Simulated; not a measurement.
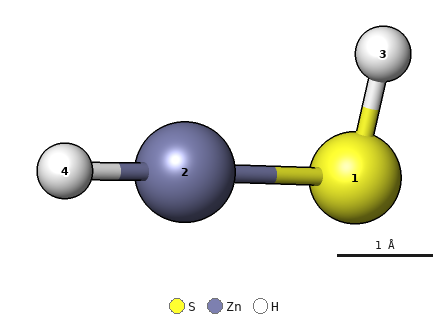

Fig. 1: The input geometry (ball-and-stick view, seen at a tilt; atoms are numbered from 1 in the order of the input). Sticks mark near contacts. Bond lengths as drawn: H–S 1.37 Å, H–Zn 1.54 Å and S–Zn 2.19 Å.

## Run report: ZnH$_{2}$S, molecular dynamics (part 1 of 4)

System: ZnH$_{2}$S.
Method: RKS PBE-D4/def2-SVP.

It belongs to a series of runs on one base structure; here: dynamics from the start. Figures and captions count atoms from 1; the log counts them from 0 in places.

The input
```yaml
crystal:
  periodic: [false, false, false]
  atoms:
    - { symbol: S, position_ang: [-0.085429, -1.484796, 0.308352] }
    - { symbol: Zn, position_ang: [-0.341391, 0.567159, -0.413497] }
    - { symbol: H, position_ang: [1.027817, -1.14247, 1.020399] }
    - { symbol: H, position_ang: [-0.545396, 1.999907, -0.935555] }
basis:
  gaussian: { orbitals: def2-SVP }
hamiltonian:
  xc: pbe
  dispersion: d4
md:
  timestep: 0.5
  n_steps: 250
  ensemble: nve
  temperature: 300.0
  initial_velocities: maxwell_boltzmann
  seed: 129333
```

Command:
```bash
dft run input.yaml --threads 1 --pin off --max-ram 2048MiB --backend cpu --events-out ev --progress --plain --runs-dir out
```

What the program printed
```
Engine: dft, x86_64-unknown-linux-gnu
Functional definition: PBE
  parameter kappa = 0.804
  parameter beta = 0.06672455060314922
  exchange = pbe_x(kappa = kappa, mu = beta*pi^2/3)
  correlation = pbe_c(beta = beta)
679 factors; their error is unknown
mean field evaluation 1: about -59262.2804 eV, gradient 4.5e1 eV
mean field evaluation 2: about -59255.7042 eV, gradient 7.5e1 eV
mean field evaluation 4: about -59265.5052 eV, gradient 3.0e0 eV
mean field evaluation 8: about -59265.4948 eV, gradient 2.9e-2 eV
mean field -59265.49481484 eV, -2177.9667628503 hartree, gradient 4.8e-5 eV, S^2 0.000000; 0 other end points of the search recorded, 0 dependent functions left out
the calculation of the forces begins
reference -59265.49485385 eV, -2177.9667642839 hartree; 24, 24 occupied and 35, 35 virtual orbitals, 679 factors
md step     0: t =     0.00 fs  T =   300.0 K  F+E_penalty+E_count = -59265.55231090 eV  E_kin = 0.077556 eV  conserved = -59265.47475490 eV  (24 SCF iters)
these checks for a lower state are left out or cut short: starts, cluster_reference, orbital_swaps, neighbouring_geometries, increment
679 factors; their error is unknown
mean field evaluation 16: about -59265.5328 eV, gradient 3.7e-4 eV
mean field -59265.49409961 eV, -2177.9667365659 hartree, gradient 2.8e-5 eV, S^2 0.000000; 0 other end points of the search recorded, 0 dependent functions left out
the calculation of the forces begins
reference -59265.49413861 eV, -2177.9667379992 hartree; 24, 24 occupied and 35, 35 virtual orbitals, 679 factors
md step     1: t =     0.50 fs  T =   297.6 K  F+E_penalty+E_count = -59265.55169329 eV  E_kin = 0.076942 eV  conserved = -59265.47475122 eV  (25 SCF iters)
[... from here on the SCF iterations and repeated set-up lines of each step are left out, up to the last step ...]
md step     2: t =     1.00 fs  T =   289.7 K  F+E_penalty+E_count = -59265.54963545 eV  E_kin = 0.074898 eV  conserved = -59265.47473711 eV  (26 SCF iters)
md step     3: t =     1.50 fs  T =   277.1 K  F+E_penalty+E_count = -59265.54635995 eV  E_kin = 0.071646 eV  conserved = -59265.47471396 eV  (25 SCF iters)
md step     4: t =     2.00 fs  T =   261.3 K  F+E_penalty+E_count = -59265.54223269 eV  E_kin = 0.067549 eV  conserved = -59265.47468417 eV  (25 SCF iters)
md step     5: t =     2.50 fs  T =   244.0 K  F+E_penalty+E_count = -59265.53772111 eV  E_kin = 0.063069 eV  conserved = -59265.47465192 eV  (25 SCF iters)
md step     6: t =     3.00 fs  T =   227.1 K  F+E_penalty+E_count = -59265.53332936 eV  E_kin = 0.058707 eV  conserved = -59265.47462216 eV  (26 SCF iters)
md step     7: t =     3.50 fs  T =   212.4 K  F+E_penalty+E_count = -59265.52952157 eV  E_kin = 0.054922 eV  conserved = -59265.47459976 eV  (26 SCF iters)
md step     8: t =     4.00 fs  T =   201.4 K  F+E_penalty+E_count = -59265.52664672 eV  E_kin = 0.052058 eV  conserved = -59265.47458847 eV  (26 SCF iters)
md step     9: t =     4.50 fs  T =   194.5 K  F+E_penalty+E_count = -59265.52488102 eV  E_kin = 0.050291 eV  conserved = -59265.47459004 eV  (24 SCF iters)
md step    10: t =     5.00 fs  T =   191.8 K  F+E_penalty+E_count = -59265.52420077 eV  E_kin = 0.049597 eV  conserved = -59265.47460382 eV  (25 SCF iters)
md step    11: t =     5.50 fs  T =   192.5 K  F+E_penalty+E_count = -59265.52439207 eV  E_kin = 0.049765 eV  conserved = -59265.47462695 eV  (25 SCF iters)
md step    12: t =     6.00 fs  T =   195.1 K  F+E_penalty+E_count = -59265.52509470 eV  E_kin = 0.050440 eV  conserved = -59265.47465501 eV  (25 SCF iters)
md step    13: t =     6.50 fs  T =   198.0 K  F+E_penalty+E_count = -59265.52586963 eV  E_kin = 0.051187 eV  conserved = -59265.47468309 eV  (25 SCF iters)
md step    14: t =     7.00 fs  T =   199.5 K  F+E_penalty+E_count = -59265.52627499 eV  E_kin = 0.051568 eV  conserved = -59265.47470674 eV  (25 SCF iters)
md step    15: t =     7.50 fs  T =   198.1 K  F+E_penalty+E_count = -59265.52593512 eV  E_kin = 0.051212 eV  conserved = -59265.47472269 eV  (25 SCF iters)
md step    16: t =     8.00 fs  T =   192.9 K  F+E_penalty+E_count = -59265.52459185 eV  E_kin = 0.049862 eV  conserved = -59265.47472955 eV  (25 SCF iters)
md step    17: t =     8.50 fs  T =   183.4 K  F+E_penalty+E_count = -59265.52213044 eV  E_kin = 0.047404 eV  conserved = -59265.47472691 eV  (25 SCF iters)
md step    18: t =     9.00 fs  T =   169.7 K  F+E_penalty+E_count = -59265.51858378 eV  E_kin = 0.043868 eV  conserved = -59265.47471617 eV  (25 SCF iters)
md step    19: t =     9.50 fs  T =   152.5 K  F+E_penalty+E_count = -59265.51411459 eV  E_kin = 0.039416 eV  conserved = -59265.47469899 eV  (25 SCF iters)
md step    20: t =    10.00 fs  T =   132.7 K  F+E_penalty+E_count = -59265.50898680 eV  E_kin = 0.034309 eV  conserved = -59265.47467804 eV  (25 SCF iters)
md step    21: t =    10.50 fs  T =   111.7 K  F+E_penalty+E_count = -59265.50352818 eV  E_kin = 0.028873 eV  conserved = -59265.47465553 eV  (25 SCF iters)
md step    22: t =    11.00 fs  T =    90.7 K  F+E_penalty+E_count = -59265.49809374 eV  E_kin = 0.023460 eV  conserved = -59265.47463351 eV  (25 SCF iters)
md step    23: t =    11.50 fs  T =    71.2 K  F+E_penalty+E_count = -59265.49303163 eV  E_kin = 0.018418 eV  conserved = -59265.47461386 eV  (22 SCF iters)
md step    24: t =    12.00 fs  T =    54.4 K  F+E_penalty+E_count = -59265.48865401 eV  E_kin = 0.014056 eV  conserved = -59265.47459797 eV  (22 SCF iters)
md step    25: t =    12.50 fs  T =    41.1 K  F+E_penalty+E_count = -59265.48521426 eV  E_kin = 0.010627 eV  conserved = -59265.47458684 eV  (18 SCF iters)
md step    26: t =    13.00 fs  T =    32.1 K  F+E_penalty+E_count = -59265.48289016 eV  E_kin = 0.008309 eV  conserved = -59265.47458116 eV  (19 SCF iters)
md step    27: t =    13.50 fs  T =    27.8 K  F+E_penalty+E_count = -59265.48177270 eV  E_kin = 0.007191 eV  conserved = -59265.47458128 eV  (19 SCF iters)
md step    28: t =    14.00 fs  T =    28.1 K  F+E_penalty+E_count = -59265.48186005 eV  E_kin = 0.007273 eV  conserved = -59265.47458725 eV  (18 SCF iters)
md step    29: t =    14.50 fs  T =    32.7 K  F+E_penalty+E_count = -59265.48305673 eV  E_kin = 0.008458 eV  conserved = -59265.47459882 eV  (20 SCF iters)
md step    30: t =    15.00 fs  T =    40.9 K  F+E_penalty+E_count = -59265.48517832 eV  E_kin = 0.010563 eV  conserved = -59265.47461534 eV  (23 SCF iters)
md step    31: t =    15.50 fs  T =    51.5 K  F+E_penalty+E_count = -59265.48796238 eV  E_kin = 0.013327 eV  conserved = -59265.47463575 eV  (22 SCF iters)
md step    32: t =    16.00 fs  T =    63.5 K  F+E_penalty+E_count = -59265.49108649 eV  E_kin = 0.016428 eV  conserved = -59265.47465842 eV  (26 SCF iters)
md step    33: t =    16.50 fs  T =    75.5 K  F+E_penalty+E_count = -59265.49419419 eV  E_kin = 0.019513 eV  conserved = -59265.47468148 eV  (27 SCF iters)
md step    34: t =    17.00 fs  T =    86.0 K  F+E_penalty+E_count = -59265.49692744 eV  E_kin = 0.022225 eV  conserved = -59265.47470231 eV  (27 SCF iters)
md step    35: t =    17.50 fs  T =    93.8 K  F+E_penalty+E_count = -59265.49896618 eV  E_kin = 0.024248 eV  conserved = -59265.47471855 eV  (26 SCF iters)
md step    36: t =    18.00 fs  T =    98.0 K  F+E_penalty+E_count = -59265.50006879 eV  E_kin = 0.025341 eV  conserved = -59265.47472746 eV  (25 SCF iters)
md step    37: t =    18.50 fs  T =    98.2 K  F+E_penalty+E_count = -59265.50011160 eV  E_kin = 0.025385 eV  conserved = -59265.47472701 eV  (26 SCF iters)
md step    38: t =    19.00 fs  T =    94.4 K  F+E_penalty+E_count = -59265.49911865 eV  E_kin = 0.024402 eV  conserved = -59265.47471634 eV  (25 SCF iters)
md step    39: t =    19.50 fs  T =    87.3 K  F+E_penalty+E_count = -59265.49727506 eV  E_kin = 0.022579 eV  conserved = -59265.47469614 eV  (26 SCF iters)
md step    40: t =    20.00 fs  T =    78.3 K  F+E_penalty+E_count = -59265.49491693 eV  E_kin = 0.020249 eV  conserved = -59265.47466831 eV  (25 SCF iters)
md step    41: t =    20.50 fs  T =    69.1 K  F+E_penalty+E_count = -59265.49249630 eV  E_kin = 0.017860 eV  conserved = -59265.47463674 eV  (25 SCF iters)
md step    42: t =    21.00 fs  T =    61.6 K  F+E_penalty+E_count = -59265.49051997 eV  E_kin = 0.015914 eV  conserved = -59265.47460639 eV  (26 SCF iters)
md step    43: t =    21.50 fs  T =    57.6 K  F+E_penalty+E_count = -59265.48947145 eV  E_kin = 0.014889 eV  conserved = -59265.47458252 eV  (21 SCF iters)
md step    44: t =    22.00 fs  T =    58.6 K  F+E_penalty+E_count = -59265.48972908 eV  E_kin = 0.015159 eV  conserved = -59265.47456959 eV  (21 SCF iters)
md step    45: t =    22.50 fs  T =    65.5 K  F+E_penalty+E_count = -59265.49149701 eV  E_kin = 0.016927 eV  conserved = -59265.47457025 eV  (22 SCF iters)
md step    46: t =    23.00 fs  T =    78.1 K  F+E_penalty+E_count = -59265.49476467 eV  E_kin = 0.020180 eV  conserved = -59265.47458465 eV  (21 SCF iters)
md step    47: t =    23.50 fs  T =    95.5 K  F+E_penalty+E_count = -59265.49930439 eV  E_kin = 0.024694 eV  conserved = -59265.47461044 eV  (22 SCF iters)
md step    48: t =    24.00 fs  T =   116.3 K  F+E_penalty+E_count = -59265.50470807 eV  E_kin = 0.030065 eV  conserved = -59265.47464328 eV  (26 SCF iters)
md step    49: t =    24.50 fs  T =   138.4 K  F+E_penalty+E_count = -59265.51045413 eV  E_kin = 0.035776 eV  conserved = -59265.47467788 eV  (26 SCF iters)
md step    50: t =    25.00 fs  T =   159.7 K  F+E_penalty+E_count = -59265.51598997 eV  E_kin = 0.041281 eV  conserved = -59265.47470912 eV  (26 SCF iters)
md step    51: t =    25.50 fs  T =   178.2 K  F+E_penalty+E_count = -59265.52081264 eV  E_kin = 0.046080 eV  conserved = -59265.47473289 eV  (26 SCF iters)
md step    52: t =    26.00 fs  T =   192.6 K  F+E_penalty+E_count = -59265.52453354 eV  E_kin = 0.049787 eV  conserved = -59265.47474649 eV  (25 SCF iters)
md step    53: t =    26.50 fs  T =   201.8 K  F+E_penalty+E_count = -59265.52691969 eV  E_kin = 0.052170 eV  conserved = -59265.47474978 eV  (25 SCF iters)
md step    54: t =    27.00 fs  T =   205.6 K  F+E_penalty+E_count = -59265.52790512 eV  E_kin = 0.053162 eV  conserved = -59265.47474309 eV  (26 SCF iters)
md step    55: t =    27.50 fs  T =   204.4 K  F+E_penalty+E_count = -59265.52758186 eV  E_kin = 0.052854 eV  conserved = -59265.47472835 eV  (25 SCF iters)
md step    56: t =    28.00 fs  T =   199.1 K  F+E_penalty+E_count = -59265.52617108 eV  E_kin = 0.051463 eV  conserved = -59265.47470818 eV  (25 SCF iters)
md step    57: t =    28.50 fs  T =   190.7 K  F+E_penalty+E_count = -59265.52398440 eV  E_kin = 0.049299 eV  conserved = -59265.47468526 eV  (25 SCF iters)
md step    58: t =    29.00 fs  T =   180.7 K  F+E_penalty+E_count = -59265.52138201 eV  E_kin = 0.046720 eV  conserved = -59265.47466200 eV  (25 SCF iters)
md step    59: t =    29.50 fs  T =   170.6 K  F+E_penalty+E_count = -59265.51873286 eV  E_kin = 0.044092 eV  conserved = -59265.47464044 eV  (26 SCF iters)
md step    60: t =    30.00 fs  T =   161.5 K  F+E_penalty+E_count = -59265.51638037 eV  E_kin = 0.041758 eV  conserved = -59265.47462231 eV  (25 SCF iters)
md step    61: t =    30.50 fs  T =   154.8 K  F+E_penalty+E_count = -59265.51461483 eV  E_kin = 0.040006 eV  conserved = -59265.47460879 eV  (25 SCF iters)
md step    62: t =    31.00 fs  T =   151.1 K  F+E_penalty+E_count = -59265.51365360 eV  E_kin = 0.039053 eV  conserved = -59265.47460067 eV  (25 SCF iters)
md step    63: t =    31.50 fs  T =   151.0 K  F+E_penalty+E_count = -59265.51362811 eV  E_kin = 0.039030 eV  conserved = -59265.47459831 eV  (21 SCF iters)
md step    64: t =    32.00 fs  T =   154.6 K  F+E_penalty+E_count = -59265.51457716 eV  E_kin = 0.039975 eV  conserved = -59265.47460184 eV  (21 SCF iters)
md step    65: t =    32.50 fs  T =   161.8 K  F+E_penalty+E_count = -59265.51644526 eV  E_kin = 0.041834 eV  conserved = -59265.47461093 eV  (25 SCF iters)
md step    66: t =    33.00 fs  T =   172.0 K  F+E_penalty+E_count = -59265.51908686 eV  E_kin = 0.044462 eV  conserved = -59265.47462507 eV  (26 SCF iters)
md step    67: t =    33.50 fs  T =   184.2 K  F+E_penalty+E_count = -59265.52227529 eV  E_kin = 0.047632 eV  conserved = -59265.47464337 eV  (25 SCF iters)
md step    68: t =    34.00 fs  T =   197.5 K  F+E_penalty+E_count = -59265.52571796 eV  E_kin = 0.051053 eV  conserved = -59265.47466451 eV  (25 SCF iters)
md step    69: t =    34.50 fs  T =   210.4 K  F+E_penalty+E_count = -59265.52907800 eV  E_kin = 0.054391 eV  conserved = -59265.47468674 eV  (25 SCF iters)
md step    70: t =    35.00 fs  T =   221.6 K  F+E_penalty+E_count = -59265.53200257 eV  E_kin = 0.057295 eV  conserved = -59265.47470774 eV  (25 SCF iters)
md step    71: t =    35.50 fs  T =   229.9 K  F+E_penalty+E_count = -59265.53415832 eV  E_kin = 0.059433 eV  conserved = -59265.47472545 eV  (25 SCF iters)
md step    72: t =    36.00 fs  T =   234.1 K  F+E_penalty+E_count = -59265.53526913 eV  E_kin = 0.060532 eV  conserved = -59265.47473714 eV  (25 SCF iters)
md step    73: t =    36.50 fs  T =   233.7 K  F+E_penalty+E_count = -59265.53515626 eV  E_kin = 0.060416 eV  conserved = -59265.47474051 eV  (25 SCF iters)
md step    74: t =    37.00 fs  T =   228.4 K  F+E_penalty+E_count = -59265.53377244 eV  E_kin = 0.059038 eV  conserved = -59265.47473401 eV  (25 SCF iters)
md step    75: t =    37.50 fs  T =   218.6 K  F+E_penalty+E_count = -59265.53122453 eV  E_kin = 0.056507 eV  conserved = -59265.47471767 eV  (26 SCF iters)
md step    76: t =    38.00 fs  T =   205.3 K  F+E_penalty+E_count = -59265.52777554 eV  E_kin = 0.053083 eV  conserved = -59265.47469253 eV  (26 SCF iters)
md step    77: t =    38.50 fs  T =   190.2 K  F+E_penalty+E_count = -59265.52382406 eV  E_kin = 0.049162 eV  conserved = -59265.47466162 eV  (26 SCF iters)
md step    78: t =    39.00 fs  T =   174.9 K  F+E_penalty+E_count = -59265.51985653 eV  E_kin = 0.045227 eV  conserved = -59265.47462936 eV  (25 SCF iters)
md step    79: t =    39.50 fs  T =   161.6 K  F+E_penalty+E_count = -59265.51637857 eV  E_kin = 0.041778 eV  conserved = -59265.47460087 eV  (25 SCF iters)
md step    80: t =    40.00 fs  T =   151.8 K  F+E_penalty+E_count = -59265.51383531 eV  E_kin = 0.039254 eV  conserved = -59265.47458103 eV  (25 SCF iters)
md step    81: t =    40.50 fs  T =   146.8 K  F+E_penalty+E_count = -59265.51253638 eV  E_kin = 0.037963 eV  conserved = -59265.47457335 eV  (22 SCF iters)
md step    82: t =    41.00 fs  T =   147.1 K  F+E_penalty+E_count = -59265.51260170 eV  E_kin = 0.038023 eV  conserved = -59265.47457917 eV  (20 SCF iters)
md step    83: t =    41.50 fs  T =   152.2 K  F+E_penalty+E_count = -59265.51394081 eV  E_kin = 0.039343 eV  conserved = -59265.47459733 eV  (25 SCF iters)
md step    84: t =    42.00 fs  T =   161.1 K  F+E_penalty+E_count = -59265.51627073 eV  E_kin = 0.041646 eV  conserved = -59265.47462442 eV  (26 SCF iters)
md step    85: t =    42.50 fs  T =   172.2 K  F+E_penalty+E_count = -59265.51916799 eV  E_kin = 0.044512 eV  conserved = -59265.47465584 eV  (26 SCF iters)
md step    86: t =    43.00 fs  T =   183.6 K  F+E_penalty+E_count = -59265.52214166 eV  E_kin = 0.047456 eV  conserved = -59265.47468611 eV  (26 SCF iters)
md step    87: t =    43.50 fs  T =   193.4 K  F+E_penalty+E_count = -59265.52471395 eV  E_kin = 0.050003 eV  conserved = -59265.47471094 eV  (25 SCF iters)
md step    88: t =    44.00 fs  T =   200.2 K  F+E_penalty+E_count = -59265.52648924 eV  E_kin = 0.051762 eV  conserved = -59265.47472716 eV  (25 SCF iters)
md step    89: t =    44.50 fs  T =   203.0 K  F+E_penalty+E_count = -59265.52720404 eV  E_kin = 0.052470 eV  conserved = -59265.47473361 eV  (26 SCF iters)
md step    90: t =    45.00 fs  T =   201.2 K  F+E_penalty+E_count = -59265.52674987 eV  E_kin = 0.052020 eV  conserved = -59265.47473012 eV  (26 SCF iters)
md step    91: t =    45.50 fs  T =   195.2 K  F+E_penalty+E_count = -59265.52517339 eV  E_kin = 0.050455 eV  conserved = -59265.47471824 eV  (26 SCF iters)
md step    92: t =    46.00 fs  T =   185.5 K  F+E_penalty+E_count = -59265.52265489 eV  E_kin = 0.047955 eV  conserved = -59265.47470012 eV  (25 SCF iters)
md step    93: t =    46.50 fs  T =   173.3 K  F+E_penalty+E_count = -59265.51947466 eV  E_kin = 0.044796 eV  conserved = -59265.47467867 eV  (26 SCF iters)
md step    94: t =    47.00 fs  T =   159.8 K  F+E_penalty+E_count = -59265.51597150 eV  E_kin = 0.041315 eV  conserved = -59265.47465602 eV  (26 SCF iters)
md step    95: t =    47.50 fs  T =   146.5 K  F+E_penalty+E_count = -59265.51250313 eV  E_kin = 0.037868 eV  conserved = -59265.47463468 eV  (25 SCF iters)
md step    96: t =    48.00 fs  T =   134.6 K  F+E_penalty+E_count = -59265.50940821 eV  E_kin = 0.034792 eV  conserved = -59265.47461654 eV  (25 SCF iters)
md step    97: t =    48.50 fs  T =   125.2 K  F+E_penalty+E_count = -59265.50697566 eV  E_kin = 0.032373 eV  conserved = -59265.47460294 eV  (26 SCF iters)
md step    98: t =    49.00 fs  T =   119.2 K  F+E_penalty+E_count = -59265.50542176 eV  E_kin = 0.030827 eV  conserved = -59265.47459492 eV  (26 SCF iters)
md step    99: t =    49.50 fs  T =   117.1 K  F+E_penalty+E_count = -59265.50487452 eV  E_kin = 0.030282 eV  conserved = -59265.47459289 eV  (26 SCF iters)
md step   100: t =    50.00 fs  T =   119.0 K  F+E_penalty+E_count = -59265.50536593 eV  E_kin = 0.030769 eV  conserved = -59265.47459686 eV  (24 SCF iters)
md step   101: t =    50.50 fs  T =   124.6 K  F+E_penalty+E_count = -59265.50683100 eV  E_kin = 0.032224 eV  conserved = -59265.47460662 eV  (26 SCF iters)
md step   102: t =    51.00 fs  T =   133.4 K  F+E_penalty+E_count = -59265.50911255 eV  E_kin = 0.034491 eV  conserved = -59265.47462149 eV  (26 SCF iters)
md step   103: t =    51.50 fs  T =   144.4 K  F+E_penalty+E_count = -59265.51197218 eV  E_kin = 0.037332 eV  conserved = -59265.47464050 eV  (25 SCF iters)
md step   104: t =    52.00 fs  T =   156.4 K  F+E_penalty+E_count = -59265.51510661 eV  E_kin = 0.040444 eV  conserved = -59265.47466232 eV  (26 SCF iters)
md step   105: t =    52.50 fs  T =   168.2 K  F+E_penalty+E_count = -59265.51816968 eV  E_kin = 0.043484 eV  conserved = -59265.47468524 eV  (26 SCF iters)
md step   106: t =    53.00 fs  T =   178.3 K  F+E_penalty+E_count = -59265.52080008 eV  E_kin = 0.046093 eV  conserved = -59265.47470712 eV  (26 SCF iters)
md step   107: t =    53.50 fs  T =   185.4 K  F+E_penalty+E_count = -59265.52265489 eV  E_kin = 0.047929 eV  conserved = -59265.47472604 eV  (26 SCF iters)
md step   108: t =    54.00 fs  T =   188.4 K  F+E_penalty+E_count = -59265.52344529 eV  E_kin = 0.048706 eV  conserved = -59265.47473930 eV  (26 SCF iters)
md step   109: t =    54.50 fs  T =   186.6 K  F+E_penalty+E_count = -59265.52297547 eV  E_kin = 0.048231 eV  conserved = -59265.47474473 eV  (26 SCF iters)
md step   110: t =    55.00 fs  T =   179.6 K  F+E_penalty+E_count = -59265.52117629 eV  E_kin = 0.046436 eV  conserved = -59265.47474055 eV  (26 SCF iters)
md step   111: t =    55.50 fs  T =   167.9 K  F+E_penalty+E_count = -59265.51813041 eV  E_kin = 0.043404 eV  conserved = -59265.47472646 eV  (26 SCF iters)
md step   112: t =    56.00 fs  T =   152.3 K  F+E_penalty+E_count = -59265.51407893 eV  E_kin = 0.039376 eV  conserved = -59265.47470306 eV  (26 SCF iters)
md step   113: t =    56.50 fs  T =   134.4 K  F+E_penalty+E_count = -59265.50940711 eV  E_kin = 0.034734 eV  conserved = -59265.47467290 eV  (26 SCF iters)
md step   114: t =    57.00 fs  T =   115.9 K  F+E_penalty+E_count = -59265.50460330 eV  E_kin = 0.029963 eV  conserved = -59265.47464001 eV  (26 SCF iters)
md step   115: t =    57.50 fs  T =    99.0 K  F+E_penalty+E_count = -59265.50019504 eV  E_kin = 0.025586 eV  conserved = -59265.47460939 eV  (26 SCF iters)
md step   116: t =    58.00 fs  T =    85.4 K  F+E_penalty+E_count = -59265.49667065 eV  E_kin = 0.022085 eV  conserved = -59265.47458609 eV  (26 SCF iters)
md step   117: t =    58.50 fs  T =    76.7 K  F+E_penalty+E_count = -59265.49440034 eV  E_kin = 0.019826 eV  conserved = -59265.47457417 eV  (22 SCF iters)
md step   118: t =    59.00 fs  T =    73.5 K  F+E_penalty+E_count = -59265.49357372 eV  E_kin = 0.018998 eV  conserved = -59265.47457584 eV  (21 SCF iters)
md step   119: t =    59.50 fs  T =    75.7 K  F+E_penalty+E_count = -59265.49416708 eV  E_kin = 0.019577 eV  conserved = -59265.47459044 eV  (21 SCF iters)
md step   120: t =    60.00 fs  T =    82.5 K  F+E_penalty+E_count = -59265.49595019 eV  E_kin = 0.021335 eV  conserved = -59265.47461534 eV  (25 SCF iters)
```

The PBE-D4/def2-SVP dynamics run behind this (4 atoms in its input) took 3.4 min (wall time) on one thread (processor not recorded). The program was a development build.
